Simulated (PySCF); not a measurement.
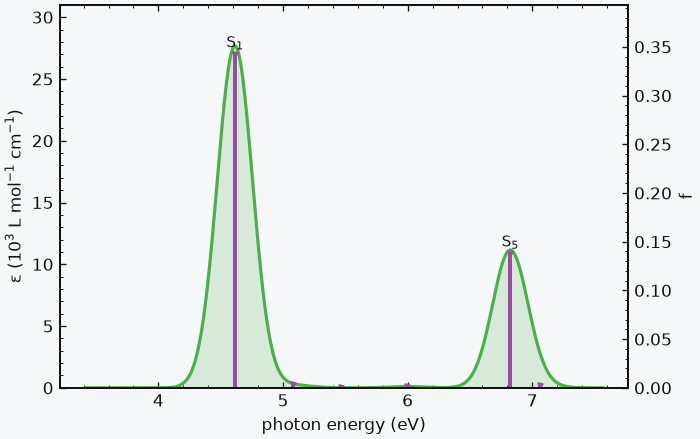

Computed absorption of C₄H₆F⁺, SMILES C=C(F)[CH+]C. Vertical TDDFT excitations, B3LYP/def2-SVPD with PySCF 2.14.0, at a PBE0-D3(BJ)/def2-SVP geometry (no frequency check), gas phase. The lowest 6 singlet states are shown; each is broadened by a Gaussian of 1/e half-width 0.20 eV. Sticks give oscillator strengths (right axis).

> Where is the lowest singlet, and is it bright?

S1 lies at 4.61 eV (269 nm) with f = 0.342, mainly HOMO → LUMO (97 %); it is bright.

> List the transitions behind the spectrum.

```tsv
state	E (eV)	λ (nm)	f	main character
S1	4.61	269	0.342	HOMO → LUMO (97 %)
S2	5.08	244	0.003	HOMO−1 → LUMO (97 %)
S3	5.46	227	0.000	HOMO−2 → LUMO (92 %)
S4	5.99	207	0.001	HOMO−4 → LUMO (93 %)
S5	6.82	182	0.137	HOMO−3 → LUMO (96 %)
S6	7.06	176	0.002	HOMO−5 → LUMO (98 %)
```

Caveats: one conformer of a flexible molecule; core orbitals are frozen in the response.

The TDDFT B3LYP/def2-SVPD run behind this (11 atoms in its input) needed 29 s (wall time) on one thread of Arm Neoverse N1, with a peak memory of 0.67 GiB. The host was shared with other jobs, which can slow a run.
